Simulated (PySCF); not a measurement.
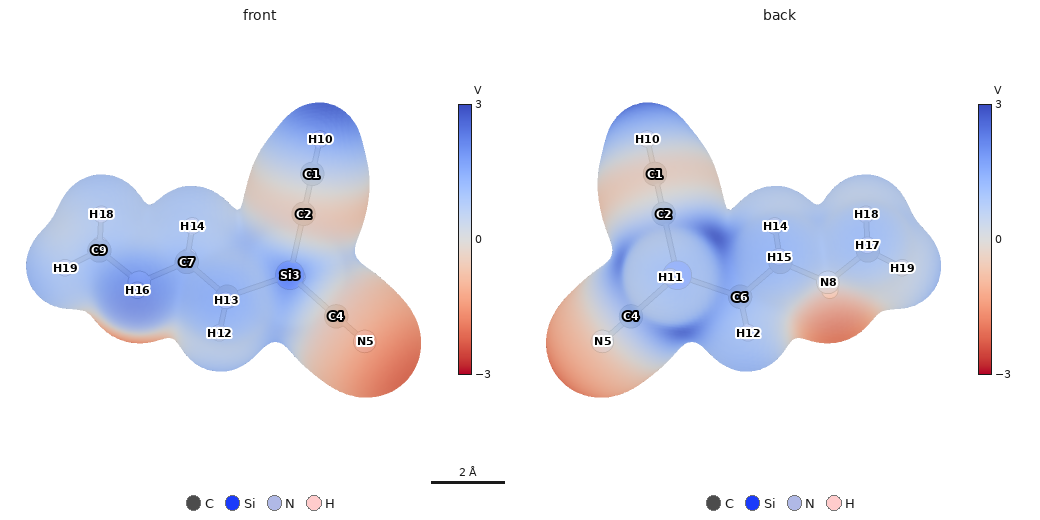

Figure 1: C6H10N2Si. The molecular electrostatic potential painted on the density surface at 0.004 e/bohr³, seen from the front and from behind; the colour scale runs from red (negative) to blue (positive).

Geometry: GFN2-xTB.

Method: PBE0/pcSseg-1, SCF density, gas phase, non-relativistic (PySCF 2.14.0).

```xyz
19

C     3.1495    1.7881    0.3075
C     2.5993    0.8259   -0.1595
Si    1.7446   -0.6515   -0.8753
C     2.9191   -2.0784   -0.5728
N     3.6417   -2.9489   -0.3961
C     0.1292   -1.0227    0.0552
C    -0.8388    0.1532    0.0197
N    -2.1117   -0.2210    0.6039
C    -3.0648    0.8677    0.6348
H     3.6339    2.6283    0.7161
H     1.5685   -0.5063   -2.3249
H    -0.3694   -1.8909   -0.3807
H     0.3404   -1.2777    1.0974
H    -0.3815    1.0246    0.5261
H    -1.0364    0.4476   -1.0170
H    -1.9612   -0.5700    1.5469
H    -3.2875    1.1651   -0.3906
H    -2.7006    1.7543    1.1777
H    -3.9839    0.5219    1.1041
```

Question: Describe the electrostatic potential map.

Answer: The most negative region (about −2.0 V) lies over N5, the most positive (about +2.5 V) over Si3 and H10. N5 is a likely acceptor of a hydrogen bond.

Run time: the PBE0/pcSseg-1 NMR shielding run behind this (19 atoms in its input) took 48 s of wall time on one thread of Arm Neoverse V2, with a peak memory of 0.93 GiB. The host was shared with other jobs, which can slow a run.
